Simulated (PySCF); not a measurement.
```yaml
atoms:
  - { symbol: C, position_ang: [-0.4266, -1.9351, 0.1991] }
  - { symbol: C, position_ang: [-0.2783, -0.5074, -0.3425] }
  - { symbol: C, position_ang: [-1.6334, 0.0315, -0.7036] }
  - { symbol: N, position_ang: [-2.0865, 1.0479, -0.1273] }
  - { symbol: N, position_ang: [0.4143, 0.3241, 0.6146] }
  - { symbol: Si, position_ang: [1.4062, 1.6507, 0.1663] }
  - { symbol: S, position_ang: [2.7547, 0.8662, -1.3247] }
  - { symbol: H, position_ang: [-0.9045, -2.5757, -0.5376] }
  - { symbol: H, position_ang: [-1.0271, -1.9296, 1.1063] }
  - { symbol: H, position_ang: [0.5547, -2.3384, 0.4331] }
  - { symbol: H, position_ang: [0.3237, -0.5429, -1.2595] }
  - { symbol: H, position_ang: [-2.1555, -0.5493, -1.4769] }
  - { symbol: H, position_ang: [-3.0130, 1.3496, -0.4191] }
  - { symbol: H, position_ang: [-0.1697, 0.4718, 1.4259] }
  - { symbol: H, position_ang: [0.8497, 2.8117, -0.5150] }
  - { symbol: H, position_ang: [2.1697, 1.9693, 1.3641] }
  - { symbol: H, position_ang: [3.2146, -0.1326, -0.5879] }
```

Geometry: GFN2-xTB.

Computed with CAM-B3LYP/def2-SVPD, SCF density, gas phase (PySCF 2.14.0).

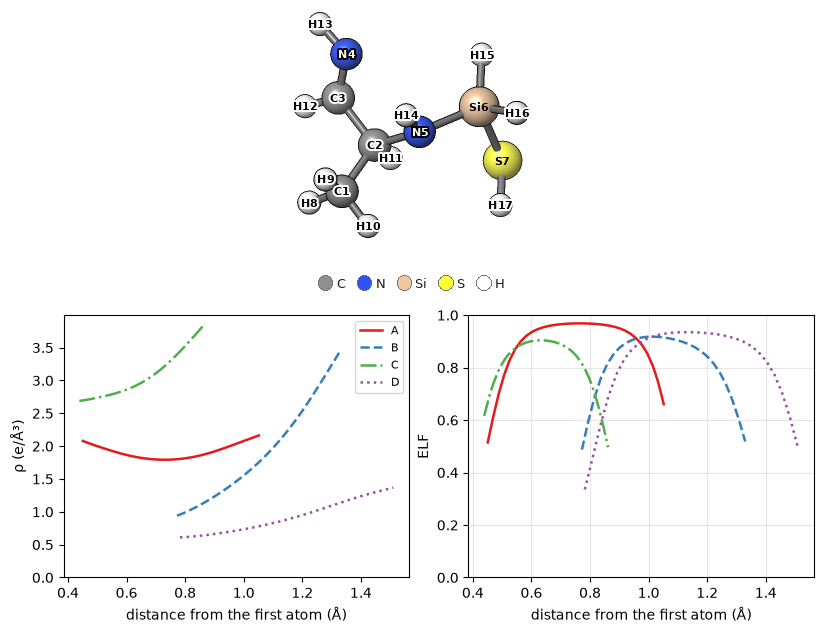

C3H10N2SSi (SMILES [H]/N=C/[C@H](C)N[SiH2]S). Total electron density and electron localisation function along straight lines between neighbouring atoms. The curves leave out the atomic cores. The structure is drawn too.

Question: Which curve belongs to which contact (C–C, C–N, Si–N and Si–S)? The first atom named is at distance zero.

Answer: Curve A: C–C (1.50 Å): ρ is about 1.8 e/Å³ halfway; the ELF peaks at about 0.95 between the atoms, as expected for a shared electron pair. Curve B: Si–N (1.72 Å): ρ is about 1.1 e/Å³ halfway; the ELF peaks at about 0.90 between the atoms, as expected for a shared but strongly polarised pair. Curve C: C–N (1.25 Å): ρ is about 2.9 e/Å³ halfway; the ELF peaks at about 0.90 between the atoms (a multiple bond). Curve D: Si–S (2.16 Å): ρ is about 0.81 e/Å³ halfway; the ELF peaks at about 0.95 between the atoms (a covalent bond).

Timing: the TDDFT CAM-B3LYP/def2-SVPD run behind this (17 atoms in its input) took 2 min of wall time on one thread of Arm Neoverse N1, with a peak memory of 1 GiB. The host was shared with other jobs, which can slow a run.
